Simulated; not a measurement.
# CoHOs2 (element-swapped structure): how the settings move a relaxation

Question: which choices in the input matter for CoHOs2 (element-swapped structure)?

Program: an electronic-structure code. Level of theory: reference: DFT PBE+U, plane waves, PAW, scalar-relativistic, collinear spin. These are calculated values, not measurements.

**1. The structure to begin with**

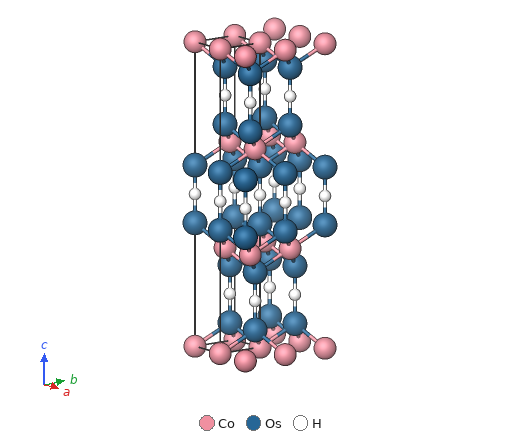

Start, viewed slightly off an axis; cobalt pink, osmium blue, hydrogen white. 2×2×1 cells are drawn. Atoms on the faces are drawn again on the opposite ones. The cell drawn here is the conventional one.

Coordinates:

```xyz
4
Lattice="3.1359 0.0000 0.0000 -1.5680 2.7158 0.0000 -1.5680 0.9053 4.8910" Properties=species:S:1:pos:R:3 pbc="T T T"
Co    0.0000    0.0000    0.0000
Os    0.0000    1.8105    1.0530
Os    0.0000    1.8105    3.8380
H     0.0000    1.8105    2.4455
```

**2. The reference run**

Input file input.yaml:

```yaml
crystal:
  lattice:
    - [3.13591795, 0.0, 0.0]
    - [-1.56795898, 2.7157888, 0.0]
    - [-1.56795898, 0.90526293, 4.89103281]
  atoms:
    - { symbol: Co, position: [0.0, 0.0, 0.0], spin: 1.1 }
    - { symbol: Os, position: [0.4051, 0.5949, 0.2153] }
    - { symbol: Os, position: [0.5949, 0.4051, 0.7847] }
    - { symbol: H, position: [0.5, 0.5, 0.5] }
kpoints:
  mp_grid: { grid: [7, 7, 7], shift: [0, 0, 0] }
magnetization:
  spin_polarized: true
scf:
  occupations: { method: fermi_dirac }
hamiltonian:
  pseudopotentials: { kind: paw }
  xc: pbe
  hubbard:
    projectors: all-electron-ortho-atomic
    sites:
      - { species: Co, l: d, u_eff: 2.34 }
      - { species: Os, l: d, u_eff: 1.79 }
basis:
  ecutwfc: 420
output:
  forces: true
  stress: true
  eigenvalues: true
relax:
  max_steps: 40
  cell: {}
```

Launch:

```bash
dft run input.yaml --threads 1 --pin off --max-ram 2560MiB --backend cpu --events-out ev --progress --plain --runs-dir out
```

The program printed (excerpt; [...] marks lines left out):

```text
Warning: crystal.lattice misses the space group found at crystal.symmetry.tolerance 1.0e-5 in a digit that the deck types, which is why this is a warning: making the lattice exact moves one of its numbers by a whole unit of that number's last typed decimal, or more. The operation that it [...]
Warning: RAYON_NUM_THREADS=1 ignored (pool sized by the plan → 1); use --threads N
Co: projections on atomic orbitals take those of the free atom [Ne] 3s2 3p6 3d7 4s2, of charge +0.00 (hamiltonian.pseudopotentials.projection_atoms); the dataset's partial waves leave at most 1.4e-6 of an orbital's norm unspanned inside its sphere
Os: projections on atomic orbitals take those of the free atom [Kr 4d10 4f14] 5s2 5p6 5d6 6s2, of charge +0.00 (hamiltonian.pseudopotentials.projection_atoms); the dataset's partial waves leave at most 7.8e-5 of an orbital's norm unspanned inside its sphere
[...]
WARN: this relaxation goes on in a lower state, found at its end (end_state_compared): <dir> holds labels of the higher one, and is kept as <dir>
[...]
--- Stress (GPa, compression-positive) ---
        0.000196      -0.000342      -0.001476
       -0.000342       0.000591      -0.000852
       -0.001476      -0.000852       0.005546
  P = ⅓ Tr σ = 0.0021 GPa (0.021 kbar)
--- Band table (eV; the first three rows and the last of 200) ---
[...]
--- Relaxed structure (29 steps of the walk, 28 accepted, 4 SCFs on fresh bases) ---
  F+E_penalty+E_count = -27903.76286834 eV   max|allowed force component| = 2.950e-4 eV/Å   (the final SCF, on the basis selected at the relaxed cell)
  cell:  # Å, volume = 47.1200 Å³
    - [2.6577568410060106, -0.0020035200544950005, -0.0021220546863518802]
    - [-1.3306135240069008, 2.304690223918672, 3.3192561505380543e-10]
    - [-1.332766518980158, 0.7669870396678596, 7.696736448158246]
  atoms:
    - { symbol: Co, position: [-1.4349976904131366e-19, -1.3308944037548777e-19, 3.992683214468871e-19] }
    - { symbol: Os, position: [0.41422320538735535, 0.5726504031507618, 0.26892239908583176] }
    - { symbol: Os, position: [0.5857767946126446, 0.42734959684923834, 0.7310776009141683] }
    - { symbol: H, position: [0.5, 0.5000000000000001, 0.5] }
```

Wall time 14 min (1 thread of AMD EPYC 7R13 (Zen 3), shared host); peak memory 1.8 GiB.

**3. Changed: xc lda, accuracy high**

input.yaml, as its differences from that of step 2:

```diff
@@ -18,3 +18,3 @@
   pseudopotentials: { kind: paw }
-  xc: pbe
+  xc: lda
   hubbard:
@@ -33 +33,2 @@
   cell: {}
+accuracy: high
```

Launch:

```bash
dft run input.yaml --threads 1 --pin off --max-ram 2560MiB --backend cpu --events-out ev --progress --plain --runs-dir out
```

The program printed:

```text
Warning: crystal.lattice misses the space group found at crystal.symmetry.tolerance 1.0e-5 in a digit that the deck types, which is why this is a warning: making the lattice exact moves one of its numbers by a whole unit of that number's last typed decimal, or more. The operation that it misses by the most changes a squared length by the fraction 2.67e-6. The run uses the lattice that is a stretch of the typed one, with no rotation, onto the one that keeps every operation to a double's rounding (on a very oblique basis the stretch itself rounds by more); the deck's lattice vector that moved farthest moved by 2.42e-6 Å. To run the lattice as typed, set crystal.symmetry.tolerance under 3.92e-9, the least fraction by which an operation that the lattice misses changes a squared length (the same key also sets how far an atom may lie from its image, so lowering it can lose operations that the atoms keep only within it), or set crystal.symmetry.detect: false (a key that needs symmetry detection or time reversal refuses this as the deck is read). crystal.lattice made exact, in Å and degrees: [[3.135920369743104, 2.8867512413003063e-9, 1.068595527189549e-9], [-1.567960187371552, 2.7157867029992424, 3.9113241150104067e-10], [-1.5679601873715527, 0.9052622317041644, 4.891032809774178]]. Pasted over the deck's crystal.lattice, beside positions in fractional coordinates, it runs the same cell (given as lengths and angles, that cell in the form's own orientation, a rigid turn of the misfit's size from the one run here, for which a checkpoint.post_process_only pass over this run's state can be refused: where this run relaxes nothing, give such a pass this deck's own crystal.lattice, as typed; behind a relaxation, as crystal.lattice, the state's own cell, identity.cell in its checkpoint.json), and a matrix so pasted ends this notice, except on a very skew basis of the lattice, where the rounding of the pasted numbers themselves can read as a misfit: the cell is then moved again, and that move is told again. The lattice as run is in this notice's lattice.as_run_ang field (Run.prep()["deck_notices"] in Python, the deck_notice line of an events file, deck_notices of dft run --dry-run=json, or deck_notices in record.json in the deck's checkpoint.write directory).
Warning: RAYON_NUM_THREADS=1 ignored (pool sized by the plan → 1); use --threads N
Co: projections on atomic orbitals take those of the free atom [Ne] 3s2 3p6 3d7 4s2, of charge +0.00 (hamiltonian.pseudopotentials.projection_atoms); the dataset's partial waves leave at most 1.4e-6 of an orbital's norm unspanned inside its sphere
Os: projections on atomic orbitals take those of the free atom [Kr 4d10 4f14] 5s2 5p6 5d6 6s2, of charge +0.00 (hamiltonian.pseudopotentials.projection_atoms); the dataset's partial waves leave at most 7.8e-5 of an orbital's norm unspanned inside its sphere
H: projections on atomic orbitals take those of the free atom 1s1, of charge +0.00 (hamiltonian.pseudopotentials.projection_atoms); the dataset's partial waves leave at most 1.2e-11 of an orbital's norm unspanned inside its sphere
Engine: dft, x86_64-unknown-linux-gnu
Pseudopotentials: kind: paw
Pseudopotential: Co, paw, valence charge 17, recommended cutoff 420 eV (normal), Co.paw
Pseudopotential: Os, paw, valence charge 16, recommended cutoff 420 eV (normal), Os.paw
Pseudopotential: H, paw, valence charge 1, recommended cutoff 420 eV (normal), H.paw
Functional definition: SPW92
  exchange = slater_x
  correlation = pw_c
Crystal: 4 atoms, lattice volume = 41.654 Å³
Basis set: ecut = 420 eV, 809 PW (Γ)
Bands: 31, of which v1, the nominal top of the filled ones, is band 25 counted from 1 (24 counted from 0)
Symmetry: 12 space group operations
Space group: R-3m (ITA 166), of the structure as read, at distance tolerance 3.5e-5 Å
Magnetic group: BNS 166.97 (UNI 1327), of the structure as read, at distance tolerance 3.5e-5 Å
k-points: 44 of 343
Non-local potential: Co, projectors of the file, l = 0: 3, l = 1: 2, l = 2: 3, l = 3: 1
[... 110 lines left out ...]
  cell:  # Å, volume = 44.3172 Å³
    - [2.6049778747996952, 2.3979956104691908e-9, 8.876716386076801e-10]
    - [-1.3024889394765728, 2.2559770146739373, 3.2490985331043954e-10]
    - [-1.3024889406617892, 0.7519923348556161, 7.541088843696309]
  atoms:
    - { symbol: Co, position: [3.4004717989853964e-28, -5.716497300480929e-28, -2.8579272203210514e-38] }
    - { symbol: Os, position: [0.42210997829794356, 0.5778900217020566, 0.2663299348938305] }
    - { symbol: Os, position: [0.5778900217020564, 0.4221099782979436, 0.7336700651061695] }
    - { symbol: H, position: [0.5, 0.5, 0.5000000000000001] }
--- Search for a lower minimum behind the relaxation: the rows below count on from the relaxation's ---
[... 17 lines left out ...]
spin-set hold released at iteration 15 (site moments contracting): the magnetisation degrees of freedom join the quasi-Newton model from the next iteration; the mixer history was flushed
[... 14 lines left out ...]
SCF 1 converged in 29 iterations: F = -27308.027686 eV  dr2 = 5.50e-9
Symmetry: 4 space group operations
k-points: 100 of 343
[... 9 lines left out ...]
SCF 2 converged in 7 iterations: F = -27308.027686 eV  dr2 = 4.16e-9
[... 8 lines left out ...]
SCF 3 converged in 7 iterations: F = -27308.027686 eV  dr2 = 1.25e-8
a single-point calculation of the run's input, under the relaxation's own `scf.mixing.negative_modes` where the relaxation goes by `scf.lower_state_search: light` itself or types `scf.max_iter`, was made at the relaxed geometry, from the atoms, in 43 SCF iterations in all. It converged +0.0 meV from the relaxation's final energy, with moments (1.15, -0.03, -0.03, -0.01 Bohr magnetons, atom by atom), which does not count as lower, and the relaxation's result stands. No further magnetic order was relaxed to its end, and one can end lower (see `relax.adjacent_minimum`).
SCF converged after 9 iterations
Magnetization: 0.9469 μB (25.4734 up, 24.5266 down)
Absolute magnetization: 1.3616 μB (∫|ρ↑−ρ↓|, with the PAW one-centre terms)
Spin contamination: 0.1853 ħ² per cell (⟨S²⟩ above its minimum at these occupations)
Per-site moments (μB) at R_I (Å): [(1.1465146867396476, 1.035014334149617), (-0.02773626363384919, 0.7268772724627256), (-0.027736263633849154, 0.7268772724627253), (-0.00868711592939989, 0.7268772724627253)]
Free energy (F): -27308.027686 eV
Harris-Foulkes:  -27308.027686 eV  (|F-HF|=1.82e-11)
Internal energy: -27307.934546 eV  (E = F + TS)
E sigma→0 (E₀):  -27307.981116 eV
Entropy (-TS):   -0.093140 eV (-23.285 meV/atom)
Fermi energy:    20.154283 eV
--- Per-component energies (eV) ---
  E_band       = -507.746748
  E_kinetic    = 1596.977691
  E_local      = -6467.465246  (includes V_loc(G=0)·N_el)
  E_nonlocal   = 474.502064
  E_hartree    = 2803.580882
  E_xc         = -697.295159
  E_vxc        = -784.820811  (∫ρ·V_xc dr)
  E_hubbard    = 5.561310  (on-site DFT+U / exact-exchange correction)
  E_vhub       = -10.524974  (the Hubbard potential's part of the band-sum identity)
  E_paw        = -18949.778834  (= ΣΔE_a)
  E_vpaw       = -923.575754  (= ΣTr[D̂ρ^β])
  E_aug_tail   = -0.001121  (compensation charges beyond the density's cutoff)
  E_ewald      = -6075.159852
  E_core_change = 1.143719  (= ΣΔE_core)
  E_smearing   = -0.093140  (= −TS)
  E_closure    = 0.000000  (closes the sum)
  Σ components = -27308.027686   (vs F -27308.027686, Δ=0.00e0)
--- Forces (eV/Å), atoms counted from 1 ---
  atom   1  Co     0.00000000    -0.00000000     0.00000000
  atom   2  Os    -0.00000000    -0.00000000     0.00073116
  atom   3  Os     0.00000000     0.00000000    -0.00073116
  atom   4  H      0.00000000     0.00000000     0.00000000
  max |Σ_I F_I| component: 4.63e-18 eV/Å
--- Stress (GPa, compression-positive) ---
        0.003715       0.000000      -0.000000
        0.000000       0.003715      -0.000000
       -0.000000      -0.000000       0.019741
  P = ⅓ Tr σ = 0.0091 GPa (0.091 kbar)
--- Band table (eV; the first three rows and the last of 88) ---
[... 4 lines left out ...]
--- Relaxed structure (20 steps of the walk, 19 accepted, 3 SCFs on fresh bases) ---
  F+E_penalty+E_count = -27308.02768580 eV   max|allowed force component| = 7.312e-4 eV/Å   (the final SCF, on the basis selected at the relaxed cell)
  cell:  # Å, volume = 44.3172 Å³
    - [2.6049778747996952, 2.3979956104691908e-9, 8.876716386076801e-10]
    - [-1.3024889394765728, 2.2559770146739373, 3.2490985331043954e-10]
    - [-1.3024889406617892, 0.7519923348556161, 7.541088843696309]
  atoms:
    - { symbol: Co, position: [3.4004717989853964e-28, -5.716497300480929e-28, -2.8579272203210514e-38] }
    - { symbol: Os, position: [0.42210997829794356, 0.5778900217020566, 0.2663299348938305] }
    - { symbol: Os, position: [0.5778900217020564, 0.4221099782979436, 0.7336700651061695] }
    - { symbol: H, position: [0.5, 0.5, 0.5000000000000001] }
```

Run time: 6.1 min. Hardware: 1 thread of AMD EPYC 7R13 (Zen 3), shared host; peak memory 1.1 GiB.

A change of functional puts the total energy on another scale; the absolute moment goes from 1.91 to 1.36 μB and the final volume goes from 47.12 to 44.32 Å³. The accuracy level changed too. Cost: 351 SCF cycles against 463, 6.1 min against 14 min.

[end of part 1 of 3]
